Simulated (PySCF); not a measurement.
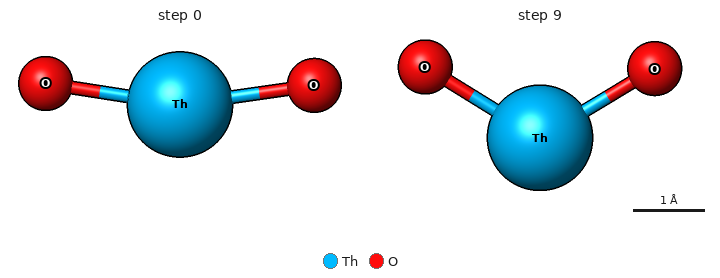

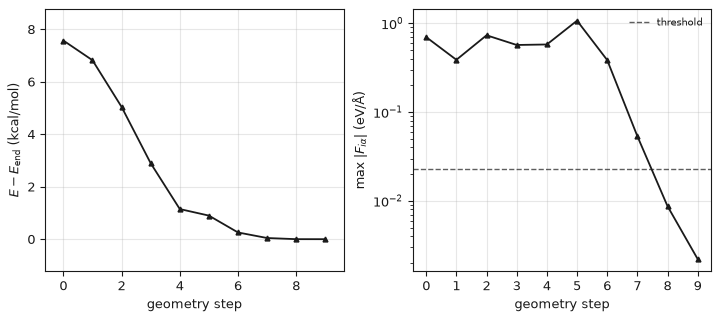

First and last geometry of a relaxation of ThO2, with the history of the run. A ball-and-stick model, seen face on.

The start is a saddle point found before, displaced along its imaginary mode.

These are results of PySCF, RKS BP86, Th Stuttgart RSC 1997 with ECP60, O def2-SVP; non-relativistic Hamiltonian with scalar-relativistic core potentials; density fitting, not measurements. Settings: symmetry kept (C2v).

Read the history and describe the run.

Answer. It converged. The energy falls by 7.57 kcal/mol in 9 geometry steps. Largest force component: 0.7 eV/Å at the start, 0.0022 eV/Å at the end. The atom that moves furthest after the best rigid fit is the Th atom (0.47 Å). Largest moves by element: Th 0.47 Å, O 0.36 Å. Some distances before and after: O–Th 1.927 → 1.907 Å. Among the angles between lasting bonds that change: O–Th–O 163.0° → 117.2°.

Time and hardware: the PySCF run behind this (3 atoms in its input) took 48 s (wall time) on 2 threads of AMD EPYC 9R14 (Zen 4). The host was shared, so the time is rough.
